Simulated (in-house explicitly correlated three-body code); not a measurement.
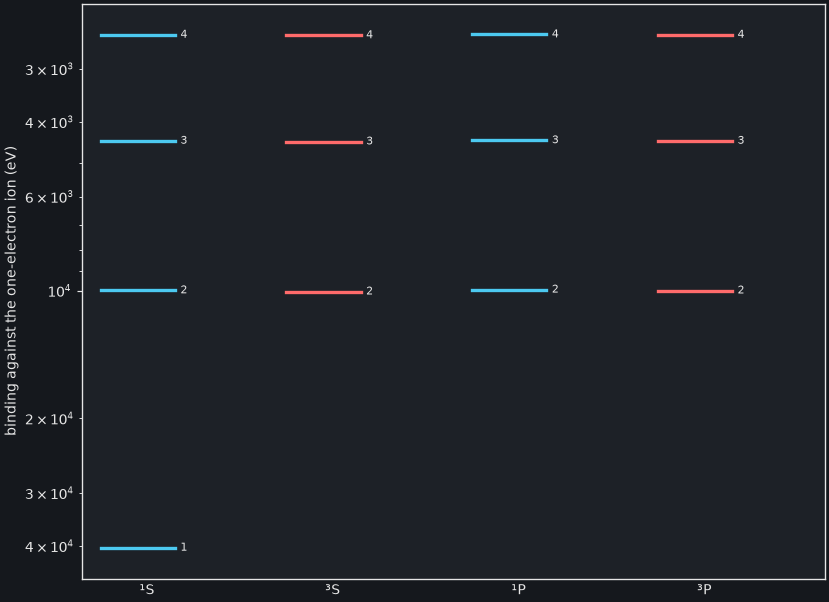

Two electrons around a point charge Z = 55.113. Computed variationally in 260 exponentially correlated functions with an in-house code, non-relativistic, converged to about 10⁻⁸ of the energy. The plot shows the bound S and P states that converged, by term and principal number n, on a logarithmic scale of binding.

Describe the level scheme.

The ground state is bound by 40.39 keV. The n = 2 states drawn run, from the deepest, 2 ³S (10.05 keV), 2 ³P (9995 eV), 2 ¹S (9987 eV), 2 ¹P (9946 eV). Exchange puts 2 ³S below 2 ¹S by 64.0 eV and 2 ³P below 2 ¹P by 48.9 eV. Quantum defects n − (Z − 1)/√(2 E(binding)): 2 ³S 0.009, 2 ³P 0.004, 2 ¹S 0.003, 2 ¹P −0.001.

Cost: the run behind this took 34 s on one thread of Arm Neoverse V2. The host was shared, so the time is rough.
